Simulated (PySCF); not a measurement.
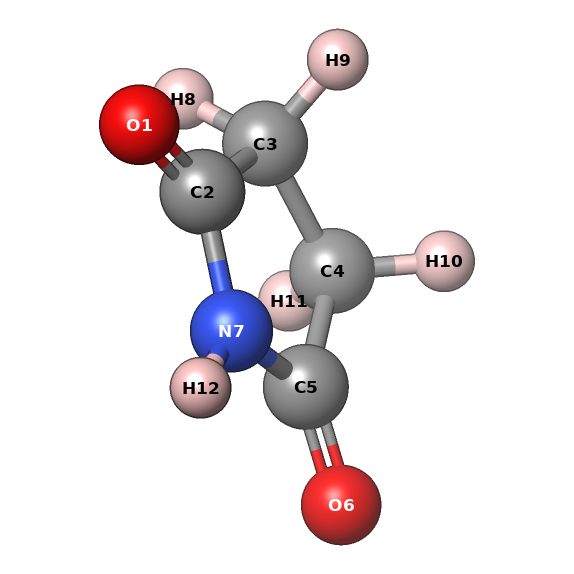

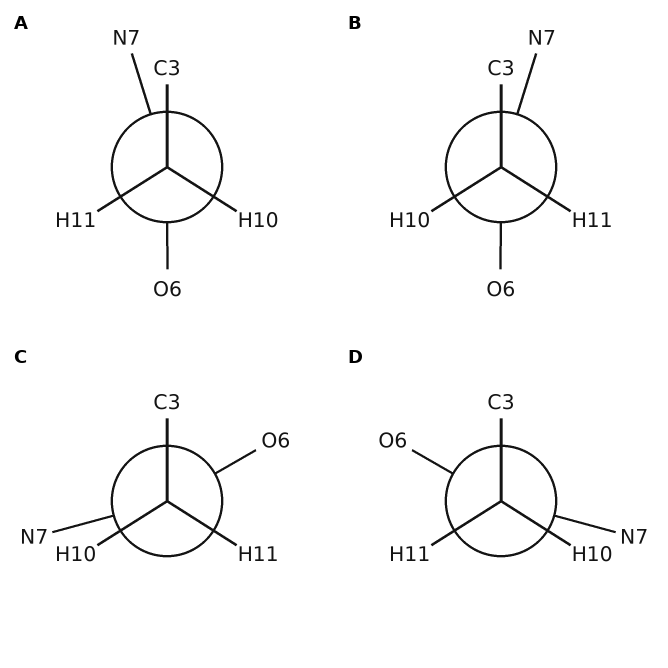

Distant atoms are faded towards the background colour. Bonds that would overlap in a projection are set slightly apart. Computed geometry: PBE0-D3(BJ)/def2-SVP optimisation. No frequency run is at hand to confirm it as a minimum.

### Which Newman projection shows the view along C4–C5, with C4 in front?

B. The torsion angle C3–C4–C5–O6 is 180°, antiperiplanar (anti).

Cost: the PBE0-D3(BJ)/def2-SVP geometry optimisation behind this (12 atoms in its input) needed 14 s (wall time) on one thread (processor not recorded).
